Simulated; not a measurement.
System: zincblende ZnSe, space group F-43m (No. 216), 2 atoms in the primitive cell; at the first point, cubic a = 5.664 Å, relaxed at zero pressure beforehand. The cell is squeezed uniformly and kept in this structure, whether or not it stays the stable one. Computed with an electronic-structure code: r2SCAN, all-electron LAPW, no spin polarisation, no spin-orbit coupling, 11×11×11 k mesh, Fermi-Dirac smearing of 0.05 eV.

### How will the gap change from 0.1 GPa to 148 GPa?

The gap first widens from 1.88 eV to 2.78 eV at 24 GPa, then narrows to 1.36 eV at 148 GPa.

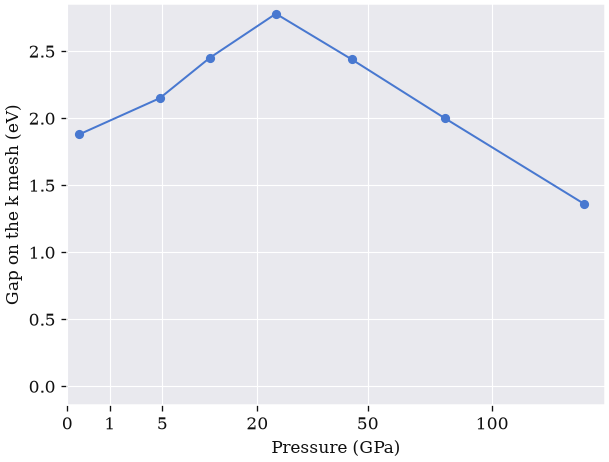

Smallest gap on the k mesh (the pressure axis goes as the square root).

| pressure | gap (eV) | V/V0 |
| --- | --- | --- |
| 0.1 GPa | 1.88 | 1.00 |
| 5 GPa | 2.15 | 0.94 |
| 11 GPa | 2.45 | 0.88 |
| 24 GPa | 2.78 | 0.80 |
| 45 GPa | 2.44 | 0.72 |
| 79 GPa | 2.00 | 0.64 |
| 148 GPa | 1.36 | 0.55 |

Spin-orbit coupling is left out, which matters for Se. LDA, GGA and most meta-GGA functionals understate gaps. A mesh with an odd division misses points of the zone boundary, where band edges can lie.

Cost: 7 timed runs behind this (inputs of 2 atoms) took 31 to 45 s of wall time each (median 34 s), on one thread of Arm Neoverse V2. Launch command: `dft run input.yaml --threads 1 --pin off --max-ram 2048MiB --backend cpu --events-out ev --progress --plain --runs-dir out`. The hosts were shared, so the times are rough. The program was a development build.
